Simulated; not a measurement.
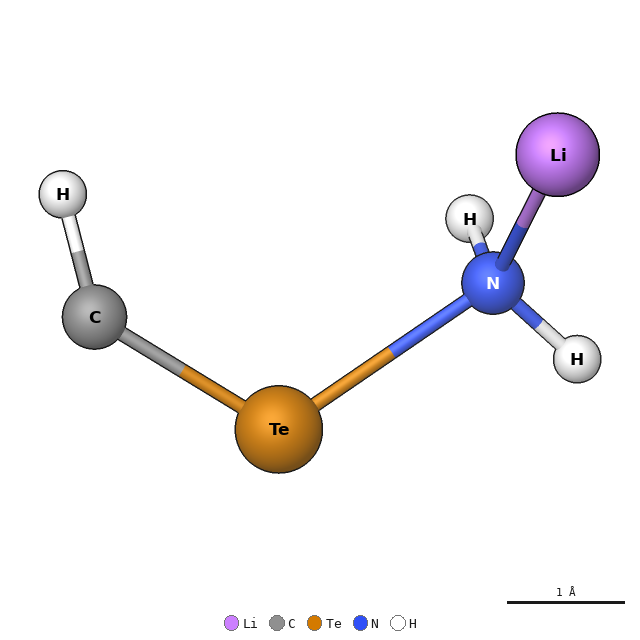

Every bond is drawn as one stick, whatever its order.

Charge +1, singlet. The geometry was computed by an optimisation with PBE0-D4/def2-TZVP. No frequency run is at hand to confirm it as a minimum.

Description:

The species is CH₃LiNTe⁺. This geometry has C1 symmetry. Coordination: 1 C bent; 1 Te bent; 1 N tetrahedral.

Time and hardware: the PBE0-D4/def2-TZVP run behind this (7 atoms in its input) took 81 s of wall time on 2 threads of Arm Neoverse V2. The host was shared, and the program was a development build.
